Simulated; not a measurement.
# AcN: the cost of one run

Program: an electronic-structure code. Level of theory: DFT PBEsol, scalar-relativistic, plane waves, PAW. These are calculated values, not measurements.

1 further run of the same task is left out (it didn't finish).

## (1) The system as given

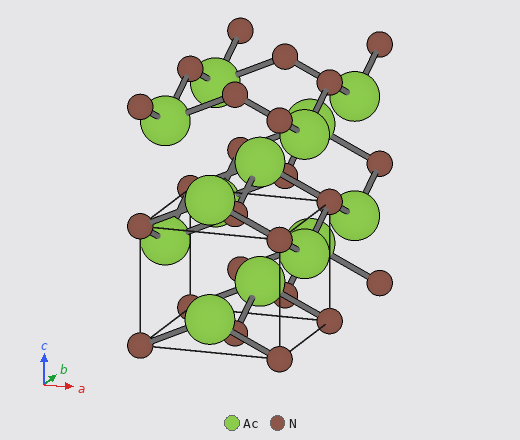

The starting structure, seen slightly off an axis (actinium green, nitrogen brown). 1×2×2 cells are drawn. Atoms on the faces are drawn again on the opposite ones.

As a file:

```xyz
4
Lattice="4.5497 0.0000 0.0000 0.0000 4.5497 0.0000 0.0000 0.0000 3.8112" Properties=species:S:1:pos:R:3 pbc="T T T"
Ac    2.2749    0.0000    1.0519
Ac    0.0000    2.2749    2.7593
N     0.0000    0.0000    0.0000
N     2.2749    2.2749    0.0000
```

An earlier run at PBEsol left this cell at 19.723 Å³/atom and 0.07 GPa (6×6×6 mesh).

Volume factors to run: 0.980, 1.020, 0.960, 1.040.

## (2) Scaling the volume by 0.980

Contents of input.yaml:

```yaml
crystal:
  lattice:
    - [4.5191773611, 0.0, 0.0]
    - [0.0, 4.5191773611, 0.0]
    - [0.0, 0.0, 3.7855918005]
  atoms:
    - { symbol: Ac, position: [0.5, 0.0, 0.2760051107] }
    - { symbol: Ac, position: [0.0, 0.5, 0.7239948893] }
    - { symbol: "N", position: [0.0, 0.0, 0.0] }
    - { symbol: "N", position: [0.5, 0.5, 0.0] }
basis:
  ecutwfc: 600
  ecutrho_ratio: 5
kpoints:
  mp_grid: { grid: [6, 6, 6] }
hamiltonian:
  xc: pbesol
scf:
  occupations: { method: gaussian, width: 0.05 }
output:
  forces: true
  stress: true
  eigenvalues: true
relax:
  f_tol: 0.01
  max_steps: 40
  cell: { stress_tol: 0.1, fix: [volume] }
```

The run is started by

```sh
> dft run input.yaml --threads 4 --pin off --max-ram 4096MiB --backend cpu --events-out ev --progress --plain --runs-dir out
```

Q: Estimate wall time and peak memory on 4 threads of Arm Neoverse N1, shared host.

About 28 s, with a peak of 0.64 GiB.
